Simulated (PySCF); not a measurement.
# Geometry relaxation, with input and output: Si₂NH₄F₃

- system: Si₂NH₄F₃, SMILES F[Si](F)(F)N[SiH3]
- method: PBE0-D3(BJ)/def2-SVP geometry optimisation, gas phase (PySCF 2.14.0)

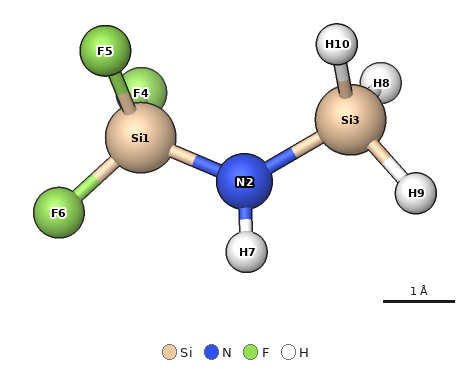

**Figure 1.** The starting structure (ball-and-stick view, seen at a tilt; atoms are numbered from 1 in the order of the input). Bond lengths as drawn: F–Si 1.57 to 1.61 Å, H–N 1.01 Å, H–Si 1.45 to 1.48 Å and N–Si 1.66 to 1.75 Å.

## Input
```
{"job": {"xc": "PBE0", "basis": "def2-SVP", "d3": "d3bj", "grid": 2, "kind": "geom", "shake": 0.01}, "charge": 0, "multiplicity": 1}
Si    -1.363745    -0.295701     0.467715
N      0.292596    -0.431768     0.392225
Si     1.368498     0.459079    -0.654697
F     -2.098910    -0.629796    -0.889291
F     -1.871464     1.197544     0.765532
F     -2.004672    -1.201031     1.579612
H      0.711941    -1.136139     0.984481
H      1.092242     0.150511    -2.045165
H      2.705960    -0.023618    -0.228468
H      1.209105     1.885337    -0.370471
```

The first line tells a small driver script what to run in PySCF; the rest is the geometry in Å.

Machine: 1 CPU thread, shared host.

Command:
```bash
OMP_NUM_THREADS=1 python <driver script> task.json out
```

## What the program printed
```
step   0  E = -934.85750584  max force = 0.022843
step   1  E = -934.86150932  max force = 0.009125
step   2  E = -934.86201501  max force = 0.001264
step   3  E = -934.86203902  max force = 0.000318
step   4  E = -934.86205517  max force = 0.000854
step   5  E = -934.86208154  max force = 0.001548
step   6  E = -934.86215639  max force = 0.002848
step   7  E = -934.86247118  max force = 0.004767
step   8  E = -934.86285923  max force = 0.001983
step   9  E = -934.86307561  max force = 0.001877
step  10  E = -934.86317005  max force = 0.001819
step  11  E = -934.86330312  max force = 0.001780
step  12  E = -934.86339773  max force = 0.001684
step  13  E = -934.86347196  max force = 0.001069
step  14  E = -934.86349549  max force = 0.000632
step  15  E = -934.86353025  max force = 0.001271
step  16  E = -934.86356839  max force = 0.002136
step  17  E = -934.86359216  max force = 0.001539
step  18  E = -934.86361620  max force = 0.000251
step  19  E = -934.86362239  max force = 0.000567
step  20  E = -934.86364835  max force = 0.001278
step  21  E = -934.86366372  max force = 0.000961
step  22  E = -934.86367570  max force = 0.000230
optimisation converged
```

## Trajectory as extended XYZ (Å, eV, eV/Å), 10 of the 23 frames kept, from step=0 to step=22
```
10
Properties=species:S:1:pos:R:3:forces:R:3 step=0 energy=-25438.76847
Si   -1.3638   -0.2957    0.4677   -0.5448   1.1746   0.0361
N     0.2926   -0.4318    0.3922    0.1378  -0.2005   0.1018
Si    1.3685    0.4591   -0.6547    0.4065  -0.3334   0.8034
F    -2.0989   -0.6298   -0.8893   -0.2929  -0.3694  -0.9661
F    -1.8715    1.1975    0.7655    0.2560   0.1315   0.0653
F    -2.0047   -1.2010    1.5796   -0.2391  -0.8831   0.9154
H     0.7119   -1.1361    0.9845    0.1008  -0.1163   0.1041
H     1.0922    0.1505   -2.0452   -0.0635  -0.0521  -0.8036
H     2.7060   -0.0236   -0.2285    0.2313   0.0796  -0.1676
H     1.2091    1.8853   -0.3705    0.0079   0.5690  -0.0887
10
Properties=species:S:1:pos:R:3:forces:R:3 step=2 energy=-25438.89117
Si   -1.4132   -0.2628    0.4489    0.0425  -0.0650  -0.0179
N     0.2673   -0.4143    0.3478    0.0093   0.0067  -0.0041
Si    1.4301    0.4604   -0.6380   -0.0186   0.0398  -0.0605
F    -2.1690   -0.6279   -0.9150   -0.0016  -0.0021   0.0215
F    -1.8622    1.2347    0.7819   -0.0190   0.0480   0.0241
F    -1.9645   -1.2396    1.5907    0.0090   0.0210  -0.0244
H     0.6633   -1.1445    0.9331   -0.0312  -0.0269   0.0126
H     1.2293    0.1893   -2.0928    0.0079  -0.0105   0.0128
H     2.7815   -0.0096   -0.2230    0.0002  -0.0017   0.0187
H     1.2999    1.9308   -0.4217    0.0014  -0.0093   0.0174
10
Properties=species:S:1:pos:R:3:forces:R:3 step=5 energy=-25438.89298
Si   -1.4120   -0.2590    0.4460   -0.0358   0.0796   0.0345
N     0.2641   -0.4252    0.3239   -0.0025  -0.0089  -0.0013
Si    1.4347    0.4624   -0.6424    0.0105  -0.0259   0.0637
F    -2.1975   -0.5981   -0.9066   -0.0006   0.0022  -0.0185
F    -1.8461    1.2377    0.8149    0.0187  -0.0455  -0.0231
F    -1.9538   -1.2484    1.5800   -0.0069  -0.0187   0.0169
H     0.6408   -1.1741    0.8994    0.0230   0.0001  -0.0319
H     1.2800    0.1754   -2.0981    0.0048   0.0047  -0.0121
H     2.7809    0.0178   -0.1820    0.0006   0.0056  -0.0097
H     1.2716    1.9280   -0.4233   -0.0118   0.0068  -0.0186
10
Properties=species:S:1:pos:R:3:forces:R:3 step=7 energy=-25438.90358
Si   -1.4050   -0.2264    0.4373   -0.1065   0.2451   0.1551
N     0.2356   -0.5224    0.1819   -0.0670  -0.0304   0.0389
Si    1.4569    0.4555   -0.6194    0.0097  -0.1130   0.2334
F    -2.3227   -0.3339   -0.8680    0.0056   0.0289  -0.0892
F    -1.6782    1.2442    1.0211    0.0377  -0.1858  -0.0737
F    -1.9469   -1.3113    1.4808   -0.0442  -0.0085   0.0473
H     0.5184   -1.3950    0.6244    0.1701   0.0321  -0.1400
H     1.6434    0.0823   -2.0496   -0.0012   0.0067  -0.0485
H     2.7416    0.2497    0.1107    0.0167   0.0101  -0.0395
H     1.0193    1.8739   -0.5072   -0.0209   0.0148  -0.0837
10
Properties=species:S:1:pos:R:3:forces:R:3 step=10 energy=-25438.92260
Si   -1.3980   -0.1977    0.4747    0.0455  -0.0787  -0.0457
N     0.2335   -0.5486    0.2083    0.0279   0.0433   0.0373
Si    1.4407    0.4204   -0.6184   -0.0011   0.0280  -0.0935
F    -2.2746   -0.1910   -0.8655   -0.0075  -0.0045   0.0321
F    -1.6057    1.2507    1.1153   -0.0107   0.0681   0.0334
F    -2.0231   -1.2901    1.4621    0.0084  -0.0012  -0.0041
H     0.5536   -1.4401    0.5770   -0.0633  -0.0410  -0.0130
H     1.6534   -0.0174   -2.0312    0.0101  -0.0220   0.0225
H     2.7338    0.3035    0.1150   -0.0043   0.0171   0.0144
H     0.9488    1.8269   -0.6253   -0.0051  -0.0091   0.0168
10
Properties=species:S:1:pos:R:3:forces:R:3 step=12 energy=-25438.92879
Si   -1.3783   -0.1757    0.5215   -0.0079   0.0264   0.0157
N     0.2358   -0.5552    0.2061    0.0866   0.0033  -0.0450
Si    1.4271    0.4031   -0.6583    0.0012  -0.0025   0.0301
F    -2.2826   -0.0907   -0.7971   -0.0144  -0.0091  -0.0002
F    -1.5366    1.2507    1.2285   -0.0029   0.0013  -0.0190
F    -2.0124   -1.2919    1.4753   -0.0008  -0.0246   0.0158
H     0.5366   -1.4765    0.5147   -0.0564  -0.0041   0.0084
H     1.6936   -0.1261   -2.0284   -0.0036  -0.0169   0.0002
H     2.7070    0.3976    0.1083    0.0034   0.0236  -0.0063
H     0.8723    1.7813   -0.7587   -0.0052   0.0027   0.0005
10
Properties=species:S:1:pos:R:3:forces:R:3 step=15 energy=-25438.93240
Si   -1.3619   -0.1644    0.5530    0.0120  -0.0217   0.0030
N     0.2400   -0.5635    0.1913   -0.0653  -0.0095   0.0086
Si    1.4201    0.3966   -0.6815    0.0134   0.0104  -0.0040
F    -2.3150   -0.0820   -0.7315    0.0097  -0.0124   0.0040
F    -1.4853    1.2668    1.2561   -0.0026   0.0088  -0.0014
F    -1.9677   -1.2782    1.5300   -0.0005   0.0231  -0.0021
H     0.5057   -1.5055    0.4684    0.0326   0.0106  -0.0085
H     1.7455   -0.2085   -2.0068    0.0043  -0.0014   0.0012
H     2.6812    0.5184    0.1062    0.0000  -0.0049   0.0090
H     0.7998    1.7370   -0.8734   -0.0035  -0.0031  -0.0097
10
Properties=species:S:1:pos:R:3:forces:R:3 step=17 energy=-25438.93408
Si   -1.3598   -0.1669    0.5572    0.0315  -0.0632  -0.0232
N     0.2367   -0.5712    0.1763   -0.0792  -0.0006   0.0333
Si    1.4174    0.3996   -0.6822    0.0206   0.0212  -0.0407
F    -2.3416   -0.1413   -0.7077    0.0053  -0.0032   0.0025
F    -1.4729    1.2893    1.2061   -0.0025   0.0387   0.0193
F    -1.9403   -1.2443    1.5882   -0.0059   0.0173  -0.0118
H     0.5066   -1.5124    0.4515    0.0270   0.0067  -0.0043
H     1.7959   -0.2324   -1.9809    0.0061  -0.0056   0.0096
H     2.6527    0.5798    0.1347   -0.0012  -0.0063   0.0122
H     0.7676    1.7165   -0.9314   -0.0018  -0.0048   0.0031
10
Properties=species:S:1:pos:R:3:forces:R:3 step=20 energy=-25438.93561
Si   -1.3731   -0.1664    0.5255   -0.0358   0.0587   0.0272
N     0.2271   -0.5723    0.1774    0.0657   0.0003  -0.0343
Si    1.4306    0.3981   -0.6557   -0.0194  -0.0273   0.0388
F    -2.3346   -0.1558   -0.7545    0.0037   0.0023  -0.0082
F    -1.4917    1.3018    1.1531   -0.0024  -0.0414  -0.0187
F    -1.9780   -1.2246    1.5612    0.0031  -0.0117   0.0059
H     0.5092   -1.5036    0.4733   -0.0172   0.0027   0.0113
H     1.9185   -0.3028   -1.8793    0.0001   0.0052  -0.0094
H     2.5987    0.6688    0.2328    0.0027   0.0075  -0.0035
H     0.7559    1.6735   -1.0220   -0.0005   0.0039  -0.0093
10
Properties=species:S:1:pos:R:3:forces:R:3 step=22 energy=-25438.93636
Si   -1.3815   -0.1674    0.5037   -0.0075   0.0106   0.0061
N     0.2263   -0.5705    0.1826    0.0085   0.0002  -0.0093
Si    1.4397    0.3979   -0.6355   -0.0034  -0.0061   0.0086
F    -2.3207   -0.1596   -0.7926    0.0033  -0.0012  -0.0012
F    -1.5174    1.2993    1.1286   -0.0019  -0.0118  -0.0007
F    -1.9968   -1.2297    1.5296    0.0020   0.0008   0.0020
H     0.5044   -1.4954    0.5011    0.0009   0.0029   0.0044
H     1.9816   -0.3304   -1.8200   -0.0006   0.0041  -0.0040
H     2.5723    0.7241    0.2799    0.0010   0.0007  -0.0008
H     0.7547    1.6483   -1.0655   -0.0023  -0.0002  -0.0053
```

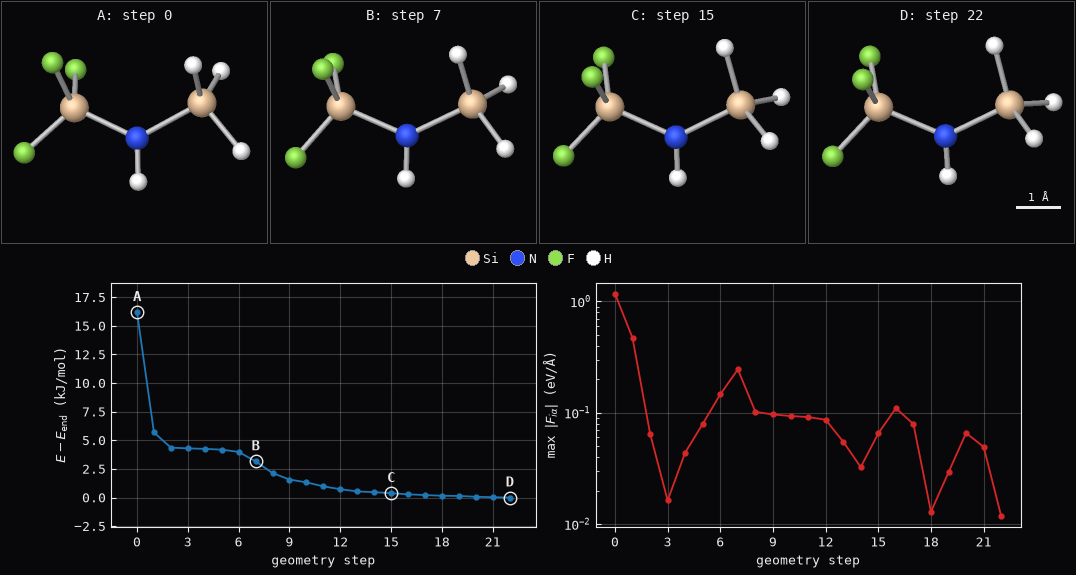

**Figure 2.** Frames of the relaxation (ball-and-stick view, seen at a tilt) above the curves, on which the letters mark them (steps are counted from 0).

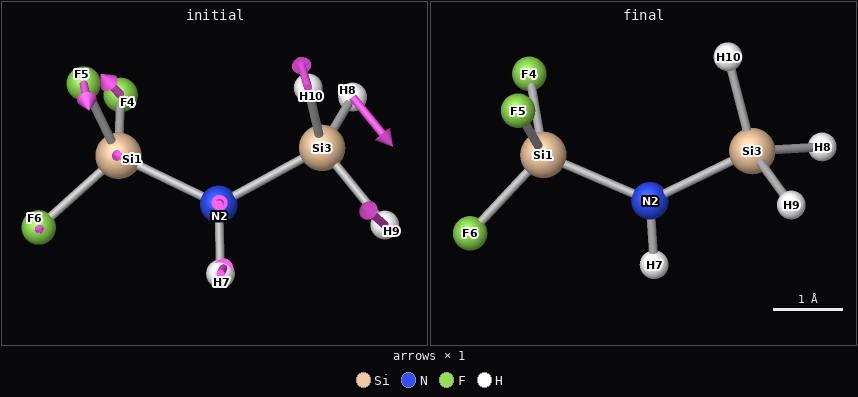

**Figure 3.** Before (left) and after (right) the relaxation, at one scale (ball-and-stick view, seen at a tilt). The pink arrows give the displacements, at true length. After 22 geometry steps the energy has fallen by 16.2 kJ/mol. Largest force component: 1.2 eV/Å at the start, 0.012 eV/Å at the end. H8 moves most after the best rigid fit: 0.94 Å. Largest moves by element: H 0.94 Å, F 0.59 Å, N 0.27 Å, Si 0.13 Å. Among the contacts that change: Si3–H8 1.451 → 1.492 Å, Si1–F6 1.571 → 1.600 Å, Si3–H10 1.463 → 1.489 Å, Si1–N2 1.664 → 1.688 Å. Among the angles that change: N2–Si3–H9 102.5° → 111.1°, N2–Si1–F6 113.0° → 109.3°, H8–Si3–H9 112.2° → 108.5°. (Atoms are counted from 1 in the order of the input.)

## Results in brief

```json
{"quantity": "outcome", "value": "converged"}
{"quantity": "total energy", "value": "−934.863676 hartree"}
{"quantity": "dipole moment", "value": "2.64 D"}
{"quantity": "point group", "value": "C1"}
{"quantity": "wall time", "value": "3.9 min"}
{"quantity": "peak memory", "value": "0.58 GiB"}
```

Hardware: one thread of Intel Xeon Platinum 8175M. The machine was shared with other jobs.
